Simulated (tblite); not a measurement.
**IPEA1-xTB (ALPB cs2) run of C2H2N2Sn (SMILES N#[C][SnH2][C]#N)**

What is the energy difference between two shapes of C2H2N2Sn at IPEA1-xTB (ALPB cs2)? 

The results are computed with tblite 0.8.0.

8 further runs of the same task are left out: 8 set aside as unsound or not needed.

## 1. Starting point

The species is C2H2N2Sn (7 atoms), meant as a singlet with charge 0. SMILES: `N#[C][SnH2][C]#N`. The shape is that of a PBE0-D4/def2-TZVP optimisation.

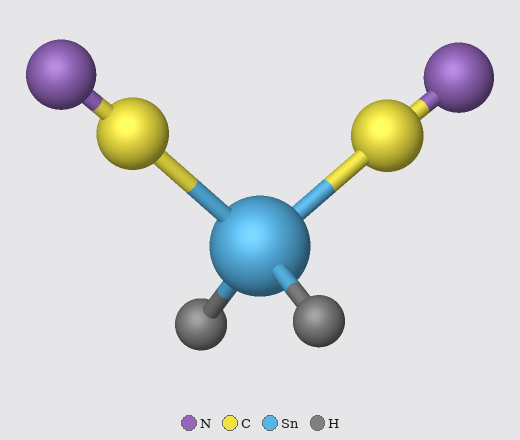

The structure, seen from a chosen angle (nitrogen purple, carbon yellow, tin blue, hydrogen grey).

## 2. The charge distribution at IPEA1-xTB (ALPB cs2)

The input, xtb_job.py:

```python
import json
import numpy as np
from tblite.interface import Calculator

symbols = ["N", "C", "Sn", "C", "N", "H", "H"]
numbers = np.array([7, 6, 50, 6, 7, 1, 1])
positions = np.array([
    [1.155100, 2.513500, -0.842700],
    [0.595900, 1.521500, -0.671100],
    [-0.453200, -0.278100, -0.416200],
    [0.257200, -1.054400, 1.399500],
    [0.623600, -1.509700, 2.391800],
    [-2.095200, 0.073600, -0.246800],
    [-0.022200, -1.334400, -1.660100],
]) / 0.529177210903

calc = Calculator("IPEA1-xTB", numbers, positions, charge=0, uhf=0)
calc.add("alpb-solvation", "cs2")
calc.add("bond-orders")
calc.add("molecular-multipoles")
sp = calc.singlepoint()

thr = 0.1
print(f"total energy: {sp.get('energy') * 627.5095:.8f} kcal/mol")
eps = np.atleast_2d(sp.get("orbital-energies")) * 27.211386
occ = np.atleast_2d(sp.get("orbital-occupations"))
filled = occ.sum(axis=0) if eps.shape[0] == 1 else occ[0]
homo = np.nonzero(filled > 0.5)[0].max()
print("  MO   occupation   energy/eV")
for i in range(max(0, homo - 4), min(eps.shape[1], homo + 5)):
    print(f"{i + 1:4d} {filled[i]:10.4f} {eps[0, i]:12.4f}")
mu = sp.get("dipole") * 2.541746
print(f"|mu|: {np.linalg.norm(mu):.4f} D, components " + " ".join(f"{c:.4f}" for c in mu))
q = sp.get("charges")
print("atom     charge    atomic energy/Eh")
for i, (s, e) in enumerate(zip(symbols, sp.get("energies"))):
    print(f"{s:<2}{i + 1:<3} {q[i]:9.4f} {e:14.6f}")
bo = sp.get("bond-orders")
bo = bo[..., 0] if bo.ndim == 3 else bo
print("Bond orders above {}:".format(thr))
for i in range(len(symbols)):
    for k in range(i):
        if bo[i, k] > thr:
            print(f"  {symbols[k]}{k + 1}-{symbols[i]}{i + 1}  {bo[i, k]:.3f}")
print("traceless quadrupole (xx xy yy xz yz zz, e bohr^2):", np.round(sp.get("quadrupole"), 4))
out = {k: np.asarray(sp.get(k)).tolist() for k in ("energy", "gradient", "charges", "dipole", "orbital-energies", "orbital-occupations", "bond-orders", "energies", "quadrupole")}
out.update(symbols=symbols, positions=(positions * 0.529177210903).tolist())
json.dump(out, open("results.json", "w"))
```

Launch:

```sh
$ python xtb_job.py
```

Standard output:

```text
------------------------------------------------------------
  cycle        total energy    energy error   density error
------------------------------------------------------------
      1     -15.20453958490  -1.5486622E+01   5.6683828E-01
      2     -14.78904213907   4.1549745E-01   6.7432818E-01
      3     -15.81018949634  -1.0211474E+00   2.3889957E-01
      4     -15.85512380789  -4.4934312E-02   8.1786005E-02
      5     -15.87519391368  -2.0070106E-02   1.6803789E-02
      6     -15.87603886769  -8.4495401E-04   1.4388320E-03
      7     -15.87604391399  -5.0462946E-06   2.9018803E-04
      8     -15.87604360822   3.0576435E-07   3.0802145E-04
      9     -15.87604377555  -1.6732361E-07   2.0293734E-04
     10     -15.87604393984  -1.6429479E-07   5.0824927E-06
------------------------------------------------------------

 total:                                   0.003 sec
total energy: -9962.36839467 kcal/mol
  MO   occupation   energy/eV
   8     2.0000     -15.2200
   9     2.0000     -15.1896
  10     2.0000     -13.9716
  11     2.0000     -13.7784
  12     2.0000     -13.7340
  13     0.0000      -6.7575
  14     0.0000      -6.6693
  15     0.0000      -6.4035
  16     0.0000      -6.0556
|mu|: 5.6705 D, components -3.8911 -2.2600 -3.4506
atom     charge    atomic energy/Eh
N 1     -0.2313      -3.732077
C 2      0.1075      -2.403101
Sn3      0.1060      -2.613543
C 4      0.1075      -2.403108
N 5     -0.2313      -3.732072
H 6      0.0708      -0.496070
H 7      0.0708      -0.496073
Bond orders above 0.1:
  N1-C2  2.993
  C2-Sn3  0.916
  Sn3-C4  0.916
  C4-N5  2.993
  Sn3-H6  0.821
  Sn3-H7  0.821
traceless quadrupole (xx xy yy xz yz zz, e bohr^2): [ 8.1194 -8.4926 -6.2925 -2.7025 23.4448 -1.8268]
```

It took 0.12 s on 1 thread of Intel Xeon 6975P-C (Granite Rapids), shared host.

Atomic charges (e):

| atom | Mulliken |
| --- | --- |
| N1 | -0.231 |
| C2 | +0.107 |
| Sn3 | +0.106 |
| C4 | +0.107 |
| N5 | -0.231 |
| H6 | +0.071 |
| H7 | +0.071 |

## 3. The distorted shape, same level

The input, job.py:

```python
import json
import numpy as np
from tblite.interface import Calculator
from tblite.interface import symbols_to_numbers

geometry = """
N      1.166891     2.513277    -0.893078
C      0.597170     1.535906    -0.658611
Sn    -0.431139    -0.272197    -0.428654
C      0.282191    -1.057168     1.377894
N      0.621029    -1.552752     2.406164
H     -2.097517     0.057508    -0.251762
H     -0.006165    -1.324215    -1.660063
"""
lines = [l.split() for l in geometry.strip().splitlines()]
symbols = [l[0] for l in lines]
numbers = np.array(symbols_to_numbers(symbols))
positions = np.array([l[1:4] for l in lines], float) / 0.52917721

calculator = Calculator("IPEA1-xTB", numbers, positions, charge=0, uhf=0)
calculator.add("alpb-solvation", "cs2")
calculator.add("bond-orders")
calculator.add("molecular-multipoles")
wfn = calculator.singlepoint()

thr = 0.2
print(f"E(total): {wfn.get('energy') * 27.211386:.8f} eV")
eps = np.atleast_2d(wfn.get("orbital-energies")) * 27.211386
occ = np.atleast_2d(wfn.get("orbital-occupations"))
filled = occ.sum(axis=0) if eps.shape[0] == 1 else occ[0]
homo = np.nonzero(filled > 0.5)[0].max()
print("  MO   occupation   energy/eV")
for i in range(max(0, homo - 4), min(eps.shape[1], homo + 5)):
    print(f"{i + 1:4d} {filled[i]:10.4f} {eps[0, i]:12.4f}")
mu = wfn.get("dipole") * 2.541746
print(f"dipole: {np.linalg.norm(mu):.4f} D, components " + " ".join(f"{c:.4f}" for c in mu))
q = wfn.get("charges")
print("atom     charge    atomic energy/Eh")
for i, (s, e) in enumerate(zip(symbols, wfn.get("energies"))):
    print(f"{s:<2}{i + 1:<3} {q[i]:9.4f} {e:14.6f}")
bo = wfn.get("bond-orders")
bo = bo[..., 0] if bo.ndim == 3 else bo
print("Wiberg-Mayer bond orders above {}:".format(thr))
for i in range(len(symbols)):
    for k in range(i):
        if bo[i, k] > thr:
            print(f"  {symbols[k]}{k + 1}-{symbols[i]}{i + 1}  {bo[i, k]:.3f}")
print("traceless quadrupole (xx xy yy xz yz zz, e bohr^2):", np.round(wfn.get("quadrupole"), 4))
out = {k: np.asarray(wfn.get(k)).tolist() for k in ("energy", "gradient", "charges", "dipole", "orbital-energies", "orbital-occupations", "bond-orders", "energies", "quadrupole")}
out.update(symbols=symbols, positions=(positions * 0.529177210903).tolist())
json.dump(out, open("results.json", "w"))
```

Launch:

```sh
$ python job.py
```

Standard output:

```text
------------------------------------------------------------
  cycle        total energy    energy error   density error
------------------------------------------------------------
      1     -15.14405147458  -1.5394519E+01   5.7230536E-01
      2     -14.62618326725   5.1786821E-01   7.2294806E-01
      3     -15.80214999136  -1.1759667E+00   2.3894892E-01
      4     -15.82714160029  -2.4991609E-02   1.1468021E-01
      5     -15.85619899915  -2.9057399E-02   6.3280867E-02
      6     -15.86942856386  -1.3229565E-02   1.3415979E-02
      7     -15.86997405569  -5.4549183E-04   1.1834525E-03
      8     -15.86997748262  -3.4269318E-06   2.5740711E-04
      9     -15.86997736146   1.2116037E-07   2.4081952E-04
     10     -15.86997757554  -2.1408020E-07   7.4362747E-06
------------------------------------------------------------

 total:                                   0.003 sec
E(total): -431.84408562 eV
  MO   occupation   energy/eV
   8     2.0000     -15.0589
   9     2.0000     -15.0149
  10     2.0000     -13.9597
  11     2.0000     -13.8604
  12     2.0000     -13.7692
  13     0.0000      -7.0375
  14     0.0000      -6.9167
  15     0.0000      -6.5945
  16     0.0000      -6.2709
dipole: 5.6490 D, components -3.7761 -2.1299 -3.6214
atom     charge    atomic energy/Eh
N 1     -0.2297      -3.731413
C 2      0.1088      -2.402224
Sn3      0.1062      -2.617274
C 4      0.1065      -2.393087
N 5     -0.2359      -3.735272
H 6      0.0691      -0.494655
H 7      0.0750      -0.496052
Wiberg-Mayer bond orders above 0.2:
  N1-C2  2.991
  C2-Sn3  0.917
  Sn3-C4  0.924
  C4-N5  2.975
  Sn3-H6  0.817
  Sn3-H7  0.819
traceless quadrupole (xx xy yy xz yz zz, e bohr^2): [ 8.1861 -8.5334 -6.2456 -2.311  24.9335 -1.9405]
```

Run time: 0.16 s. Hardware: 1 thread of Intel Xeon 6975P-C (Granite Rapids), shared host.

Atomic charges (e):

| atom | Mulliken |
| --- | --- |
| N1 | -0.230 |
| C2 | +0.109 |
| Sn3 | +0.106 |
| C4 | +0.107 |
| N5 | -0.236 |
| H6 | +0.069 |
| H7 | +0.075 |

## 4. Outcome

Level: IPEA1-xTB (ALPB cs2).

| quantity | value |
| --- | --- |
| first shape: total energy | -15.87604 Eh |
| first shape: dipole moment | 5.67 D |
| first shape: HOMO energy | -13.73 eV |
| first shape: LUMO energy | -6.76 eV |
| first shape: HOMO–LUMO gap | 6.98 eV |
| first shape: largest force on an atom | 1.361 eV/Å |
| distorted shape: total energy | -15.86998 Eh |
| distorted shape: dipole moment | 5.65 D |
| distorted shape: HOMO energy | -13.77 eV |
| distorted shape: LUMO energy | -7.04 eV |
| distorted shape: HOMO–LUMO gap | 6.73 eV |
| distorted shape: largest force on an atom | 6.192 eV/Å |
| energy change with the atoms displaced | 0.165 eV |

In words: With the atoms displaced the energy rises by 0.17 eV (3.8 kcal/mol). The first shape isn't relaxed at this level, so the change isn't measured from a minimum. The largest force (first shape) is 1.36 eV/Å: the shape isn't a stationary point for this species at this level.
